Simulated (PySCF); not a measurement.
**C4H4N2O, SMILES `C=NC(=O)CC#N`: what the electrons do**

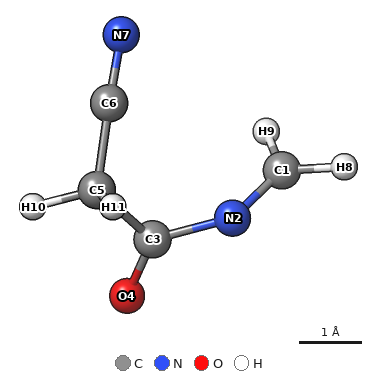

The molecule, with its atoms numbered as below. No frequency check shows the geometry to be a minimum.

Geometry (Å), atoms numbered from 1:

```
C1       0.7889    1.8860   -0.0412
N2       0.9656    0.7458    0.4298
C3       0.8148   -0.5269    0.0052
O4       1.6685   -1.1984   -0.5108
C5      -0.5413   -1.1128    0.4585
C6      -1.6146   -0.2738    0.0059
N7      -2.4329    0.4280   -0.3746
H8       0.9960    2.7408    0.5905
H9       0.4317    2.0795   -1.0518
H10     -0.6389   -2.1172    0.0406
H11     -0.5537   -1.1678    1.5500
```

Part 1: Bonding charge

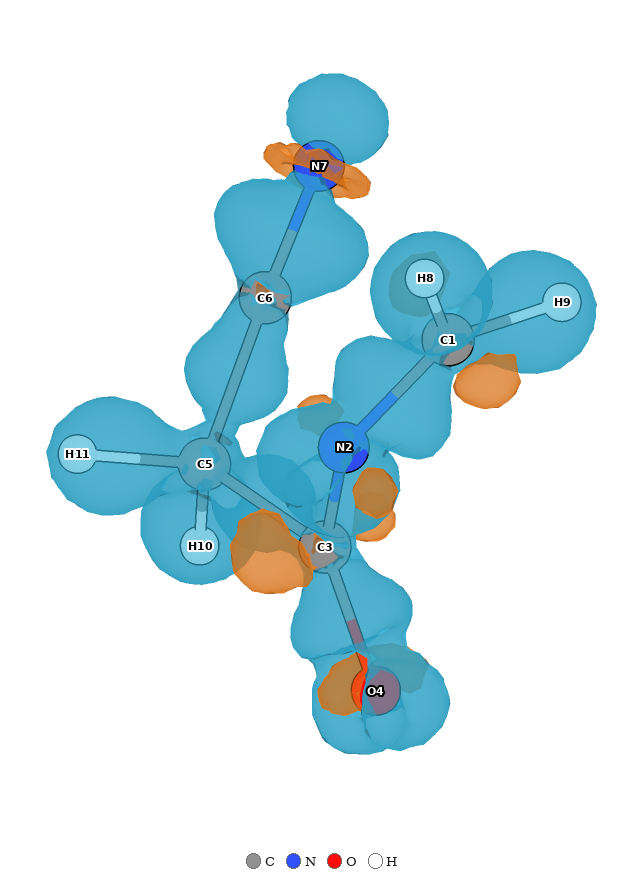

Deformation density (molecule less spherical, spin-averaged free atoms at the same positions), surfaces at ±0.15 e/Å³; light blue: gain, orange: loss.

PySCF calculation, PBE/6-311+G**, gas phase; geometry: GFN2-xTB.

Question: How much density has each bond gained at its critical point, relative to the free atoms?

Answer: The five largest and four smallest: C6–N7: +0.92 e/Å³ at the bond critical point (bond length 1.14 Å). C1–H8: +0.74 e/Å³ at the bond critical point (bond length 1.08 Å). C1–H9: +0.72 e/Å³ at the bond critical point (bond length 1.09 Å). C5–H10: +0.68 e/Å³ at the bond critical point (bond length 1.09 Å). C5–H11: +0.66 e/Å³ at the bond critical point (bond length 1.09 Å). C1–N2: +0.50 e/Å³ at the bond critical point (bond length 1.25 Å). C5–C6: +0.45 e/Å³ at the bond critical point (bond length 1.44 Å). C3–C5: +0.43 e/Å³ at the bond critical point (bond length 1.54 Å). N2–C3: +0.41 e/Å³ at the bond critical point (bond length 1.35 Å). In all, 2.6 electrons gather in the regions of gain relative to the promolecule.

Part 2: Bond critical points

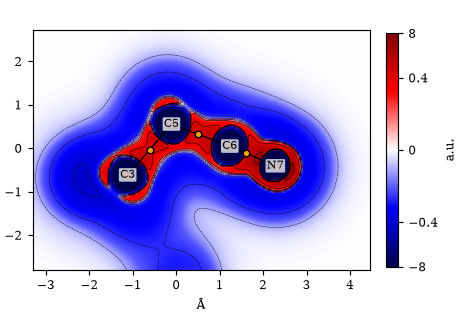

Negative Laplacian of the density (−∇²ρ) in the plane of C3, C5, C6 and N7 (red positive, blue negative, colour scale in a.u., logarithmic beyond ±0.04), with bond paths and bond critical points (dots).

Question: At which bond critical points in this plane is charge locally concentrated, and at which depleted?

Answer: Concentrated (∇²ρ < 0): C6–N7 (−0.19 a.u.); C5–C6 (−0.70 a.u.); C3–C5 (−0.49 a.u.). At none is it depleted.

Part 3: Local ionisation energy

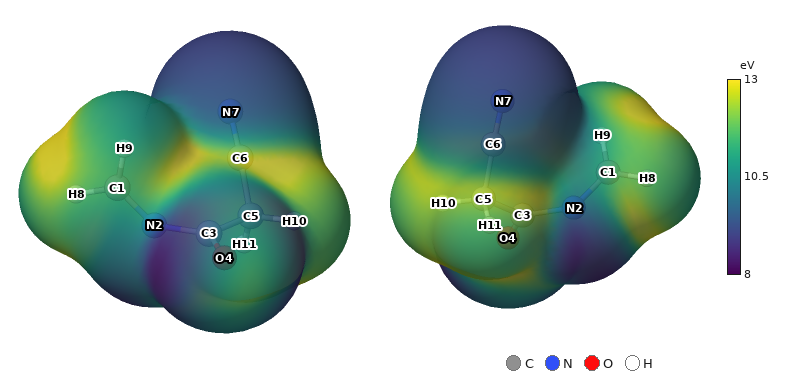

Average local ionisation energy on the surface of electron density 0.001 a.u. (back view left, front view right).

Question: Locate the minima of the map.

Answer: The lowest value is 8.3 eV, 1.9 Å from O4. Further minima include 8.3 eV, 2.0 Å from N2; 8.6 eV, 1.9 Å from O4; 9.0 eV, 1.9 Å from N7. For comparison, the highest occupied orbital lies at −6.5 eV.

Part 4: Excited states

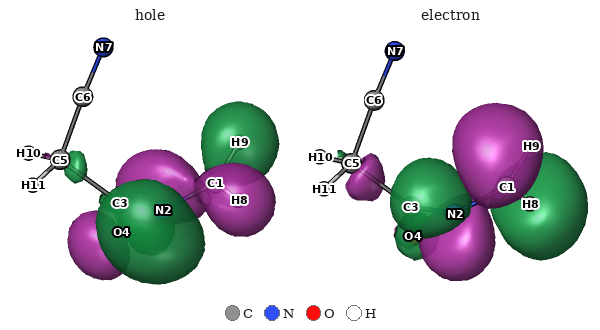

Leading natural transition orbital pair of T₁ (TDA triplet states); the surfaces enclose about 85 % of each orbital's density.

Method: CAM-B3LYP/def2-SVP; geometry: GFN2-xTB; program: PySCF. Without diffuse functions Rydberg states are missing, so the states' numbers hold for this basis only.

Question: Where does the state lie, and where do hole and electron sit?

Answer: 4.06 eV (305 nm), spin-forbidden from the singlet ground state; the leading pair carries 100 %; hole on N2 (52 %), O4 (14 %) and C1 (11 %), electron on C1 (45 %), N2 (34 %) and H8 and H9 (6 % each); their centroids lie 0.7 Å apart. In canonical orbitals it is mainly HOMO → LUMO (65 %). The HOMO–LUMO gap is 9.05 eV.

Part 5: Removing or adding an electron

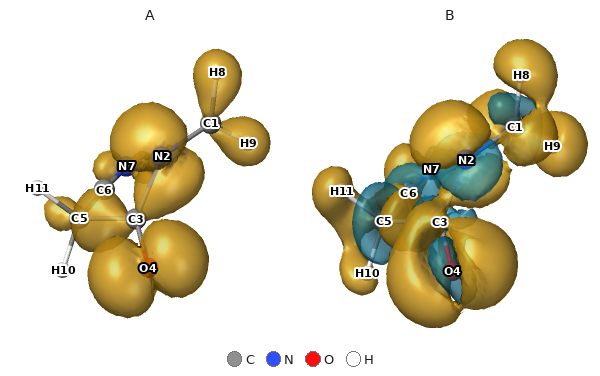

The Fukui function f⁻ from two separate SCF calculations and the density of the HOMO, at ±0.02 e/Å³ (yellow positive, teal negative).

Level of theory: ωB97X/cc-pVDZ (PySCF), at a geometry from GFN2-xTB.

Question: Which panel is which, and how good is the frozen-orbital picture?

Answer: B is f⁻ (it has negative regions), A the HOMO density. The HOMO lies on O4 (43 %), N2 (24 %) and C3 (9 %); f⁻ (Hirshfeld-condensed) is largest on O4 (0.30); the vertical ionisation energy is 10.05 eV. Relaxation shifts 26 % of the electron between atoms. The orbital energy is −10.07 eV.

Cost: 3 timed runs behind this (inputs of 11 atoms) needed 80 s to 7.1 min of wall time each, on one thread of AMD EPYC (Zen 3). The hosts were shared with other jobs.
